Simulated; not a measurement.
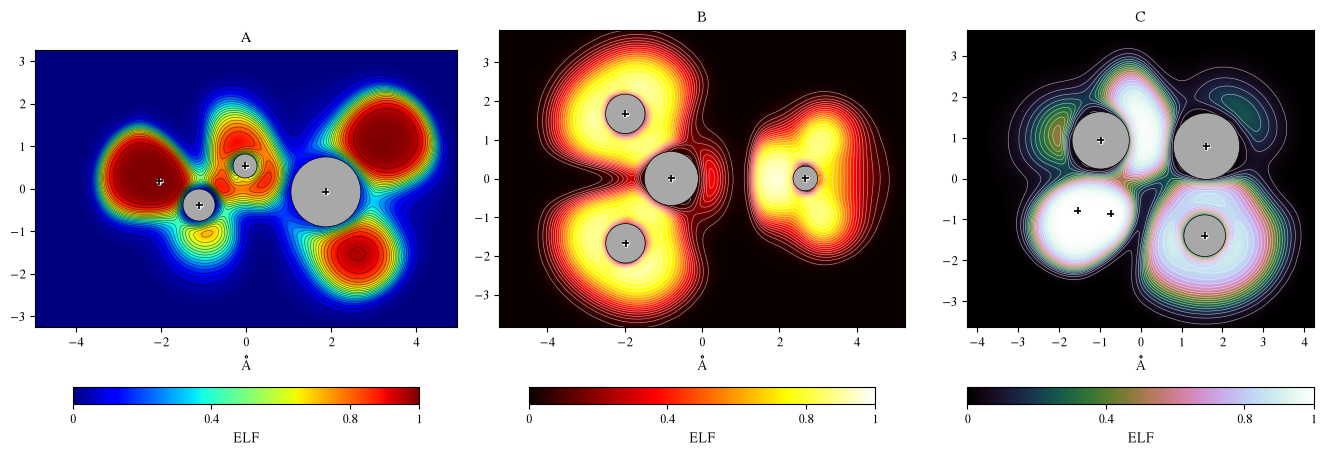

The electron localisation function of 3 systems, each on a plane through atoms (crosses mark nuclei in the plane; grey discs cover the cores).

These are results of an electronic-structure code, RKS PBE0-D4/def2-TZVPP, not measurements.

System 1: Cl$_{2}$H$_{2}$Si···NH$_{3}$, the plane of atoms Cl3, Si1 and Cl4. The reactant side of a reaction path; geometry: PBE0-D4/def2-TZVP.

```xyz
9

Si   -0.7408   -1.3899   -0.0156
H     0.6848   -1.2813    0.3263
Cl   -0.9051   -2.6305   -1.6398
Cl   -1.7083   -2.2333    1.5832
H    -1.4228   -0.1287   -0.3409
H     1.8741    1.5956    0.2783
N     0.8967    1.6624    0.0213
H     0.4617    2.3011    0.6764
H     0.8599    2.1047   -0.8893
```

System 2: AlClH$_{4}$Si···H$_{2}$, the plane of atoms Si2, Al1 and Cl6. The product side of a reaction path; geometry: PBE0-D4/def2-TZVP.

```xyz
9

Al   -1.5991    0.2031   -0.2833
Si    0.8627   -0.5808   -0.4431
H    -1.8463    0.9888   -1.6394
H    -2.3988   -1.1105    0.1073
H     0.9498    0.5176    0.9889
Cl   -1.1555    1.5007    1.4195
H     1.9766    0.0198   -1.2385
H     1.7104    0.2497    0.9236
H     1.5001   -1.7883    0.1653
```

System 3: CH$_{8}$GeO, the plane of atoms O7, C8 and H9. A transition-state structure; geometry: PBE0-D4/def2-TZVP.

```tsv
atom	x (Å)	y (Å)	z (Å)
Ge	-0.5059	0.7810	-1.0711
H	1.4157	0.7196	-1.1388
H	-0.5297	0.6968	-2.6032
H	-0.3686	2.1978	-0.4907
H	-1.8836	0.2461	-0.5749
H	1.2143	-0.1150	-0.4634
O	0.3330	-0.7344	-0.0629
C	0.1260	-0.9085	1.3295
H	0.5750	-1.8524	1.6431
H	0.5705	-0.0875	1.9018
H	-0.9466	-0.9437	1.5307
```

**Which map belongs to which system?**

Panel A is system 3, CH$_{8}$GeO: the plane holds Ge, O, C and H. C–O (1.42 Å): the ELF peaks at about 0.90 between the atoms; a shared but strongly polarised pair. Panel B is system 1, Cl$_{2}$H$_{2}$Si···NH$_{3}$: the plane holds Si, Cl and N. Si1···N7 (3.46 Å): the ELF dips to about 0.05 between them: a weak contact between the two molecules. Panel C is system 2, AlClH$_{4}$Si···H$_{2}$: the plane holds Al, Si, H and Cl. Si2···H5 (1.81 Å): the ELF climbs to about 1 towards the hydrogen, whose own shell it is.

Timing: 3 timed runs behind this (PBE0-D4/def2-TZVPP; inputs of 9 to 11 atoms) needed 1.7 to 2.9 s of wall time each, on 2 to 4 threads of Arm Neoverse V2. Launch command of the longest: `dft run in.yaml --threads 2 --pin off --events-out ev --progress --plain --max-ram 4352MiB`. The hosts were shared, so the times are rough. The program was a development build.
